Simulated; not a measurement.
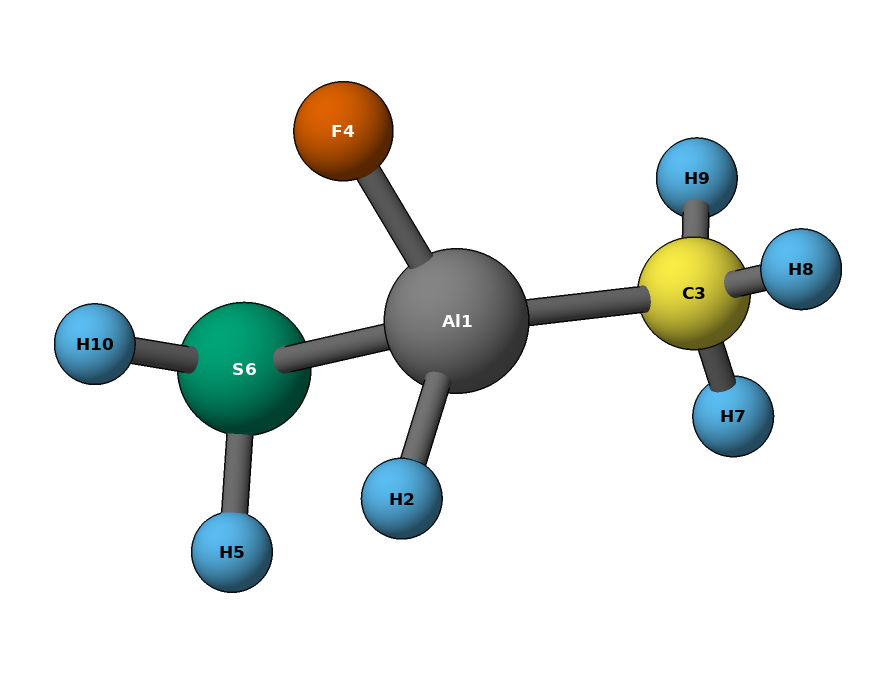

The questions are on Mulliken charges. The geometry was computed by an optimisation with PBE0-D4/def2-TZVP. Properties computed with RKS PBE0-D4/def2-TZVP.

Q: Which atom carries the highest charge (most positive or least negative)?

A: Al1 (0.52 e).

Q: And the lowest?

A: C3 (−0.63 e).

List the Mulliken charges.

| atom | value (e) |
| --- | --- |
| Al1 | 0.52 |
| H2 | −0.13 |
| C3 | −0.63 |
| F4 | −0.39 |
| H5 | 0.21 |
| S6 | −0.20 |
| H7 | 0.13 |
| H8 | 0.14 |
| H9 | 0.14 |
| H10 | 0.22 |

Mulliken values depend strongly on the basis set and can even reverse the polarity of a bond.

Time and hardware: the PBE0-D4/def2-TZVP vibrational analysis behind this (10 atoms in its input) took 1.8 min of wall time on 4 threads (processor not recorded). The program was a development build.
